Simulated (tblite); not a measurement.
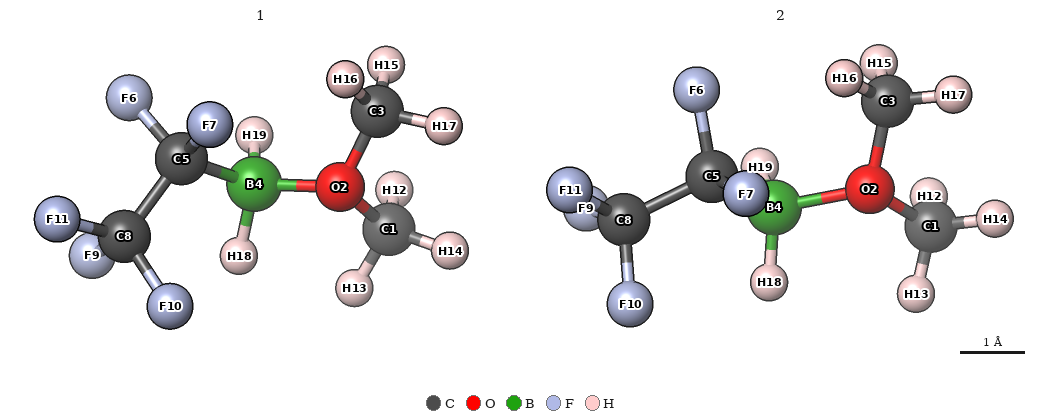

Two geometries of C$_{4}$H$_{8}$BF$_{5}$O, drawn at one scale. One is the start of a relaxation, the other its converged end. A ball-and-stick model, seen at a tilt.

Theory: GFN2-xTB geometry optimisation, gas phase in tblite 0.8.0. 

Which one is relaxed?

Structure 2 is the relaxed one. The atom that moves furthest after the best rigid fit is F7 (1.13 Å). Largest moves by element: F 1.13 Å, H 0.70 Å, C 0.42 Å, B 0.37 Å, O 0.19 Å. Near-neighbour distances that change, for instance: O2–B4 1.447 → 1.603 Å, O2–C3 1.349 → 1.424 Å, B4–C5 1.572 → 1.643 Å, C8–F10 1.392 → 1.338 Å. Among the angles between lasting bonds that change: O2–B4–C5 116.3° → 105.6°, H18–B4–H19 107.9° → 115.8°, O2–C3–H15 117.8° → 111.1°. Among other motions, groups turn about B4–C5 by about 50°. The energy falls by 105.9 kJ/mol in 150 geometry steps. The run took 1.9 s on 1 thread of Intel(R) Xeon(R) Processor @ 2.70GHz (shared host).
